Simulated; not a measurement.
Consider PtI2 (1T sheet).

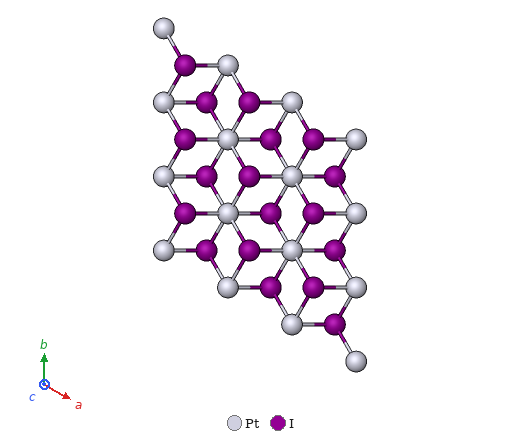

The structure (platinum light grey, iodine purple). 3×3×1 cells are drawn. Some periodic images of atoms are drawn too.

The cell holds 3 atoms: 1 Pt and 2 I. Its edges and angles: a = 3.917 Å, b = 3.917 Å, c = 30.889 Å, α = 90.0°, β = 90.0°, γ = 120.0°. Vacuum lies along c.

```xyz
3
Lattice="0.0000 2.7696 2.7696 2.7696 -2.7696 0.0000 17.8337 17.8337 -17.8337" Properties=species:S:1:pos:R:3
Pt    5.6420    5.6420   -5.6420
I     8.3745    5.6048   -5.6048
I     5.6792    5.6792   -2.9095
```

The structure was relaxed with LDA. The structure was generated from a model, not taken from a measurement. The runs that relaxed it are not among those shown. The program's search for lower electronic states was switched off, so nothing shows that the state found is the lowest. Spin-orbit coupling is left out unless a run names it. PAW set soft_2, made with PBE.

A constrained-RPA run (non-magnetic LDA; Pt d + anion p, bands v10 to c1, 6×6×1 mesh, medium accuracy) builds 11 functions on bands 7.7 eV wide, with 20.0 electrons in the window. The bare on-site interaction is 15.1 eV and the bare J 0.59 eV.

**Question.** Estimate U, U′ and J.

On the Pt d shell, U = 5.21 eV (34 % of the bare value), U′ = 4.34 eV, J = 0.42 eV.

The parent state is non-magnetic and the interaction static (zero frequency); U depends on the window and the orbitals, so it belongs to this model alone. Spin-orbit coupling, which is strong for atoms this heavy, is left out. A window that holds the anion p bands defines a model with explicit ligands; its U belongs to that model and is not the U of DFT+U.

The run (SCF and constrained RPA, LDA, PtI2, 3 atoms, k-mesh 6×6×1, cutoff 420 eV, screening k-mesh 6×6×1) took 18 min on 4 threads of Arm Neoverse V2, shared host.

[Paths, hosts, dates, memory and timing lines, banners, echoed tables and standing remarks are left out of the program output.]

[Logs are printed without paths, hosts, clocks, repeated set-up lines and the standing remarks that a program may print on its own settings, such as how far it seeks lower states.]

[Runs of the session that timed out or met a known fault of the program may be left out.]

[Hosts, paths, dates, database ids (printed as entryN), source tags and the programs' standing remarks are cut or masked in the printed files.]
